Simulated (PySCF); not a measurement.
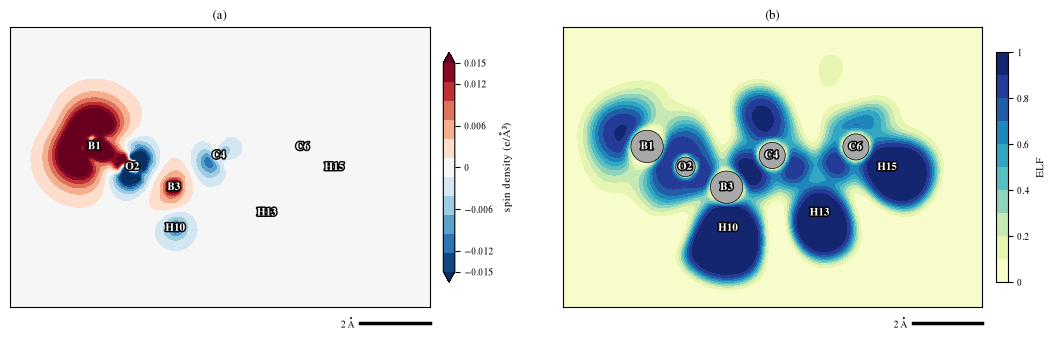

*C$_{5}$H$_{11}$B$_{2}$O (SMILES [BH]OBC1CCCC1) (doublet). (a) spin density; (b) electron localisation function on the plane of atoms O2, B3 and H10. Grey discs cover the atomic cores in the ELF map.*

Geometry: GFN2-xTB.

Theory: PySCF, UKS B3LYP, pcH-1 on B C H O, non-relativistic, mean-field spin-orbit, GIAO.

The calculation's input:

```
{"job": {"kind": "epr", "basis": "pcH-1"}, "charge": 0, "multiplicity": 2}
B      3.937265     0.315434    -0.314918
O      2.843358    -0.301329    -0.291636
B      1.669552    -0.911286    -0.357770
C      0.333863    -0.023481    -0.327676
C     -0.901972    -0.654662    -0.977459
C     -2.083282     0.176606    -0.460941
C     -1.617079     0.777959     0.878336
C     -0.190374     0.258667     1.092302
H      4.637466     0.671317     0.544916
H      1.652005    -2.087939    -0.426522
H      0.513610     0.948429    -0.804730
H     -0.844231    -0.658715    -2.065427
H     -0.994136    -1.688434    -0.640458
H     -2.324386     0.970213    -1.169059
H     -2.975580    -0.436616    -0.339850
H     -1.615790     1.867296     0.823603
H     -2.270610     0.490196     1.701488
H     -0.212236    -0.674197     1.658754
H      0.432751     0.969792     1.634390
```

Run with:

```sh
OMP_NUM_THREADS=1 python probes_run.py task.json out
```

### Read the bonding off the picture.

- Atoms in the plane: B, O, C and H.
- B–O (1.26 Å): the ELF peaks at about 0.90 between the atoms, as expected for a polar covalent bond.
- C–B (1.60 Å): the ELF peaks at about 1 between the atoms, as expected for a covalent bond.
- C–H (1.09 Å): the ELF climbs to about 1 towards the hydrogen, as it does in any bond to H (a covalent bond by its length).
- B–O (1.32 Å): the ELF peaks at about 0.90 between the atoms (a polar covalent bond).
- B–H (1.18 Å): the ELF climbs to about 1 towards the hydrogen: a covalent bond by its length.
- The unpaired spin (1 electron) lies mostly on B1 (about 0.7), B3 (about 0.1) and H9 (about 0.1), in electrons by Hirshfeld's partition.

Time and hardware: the PySCF run behind this (19 atoms in its input) needed 1.7 min on one thread of Arm Neoverse V1, with a peak memory of 1 GiB. The host was shared with other jobs.
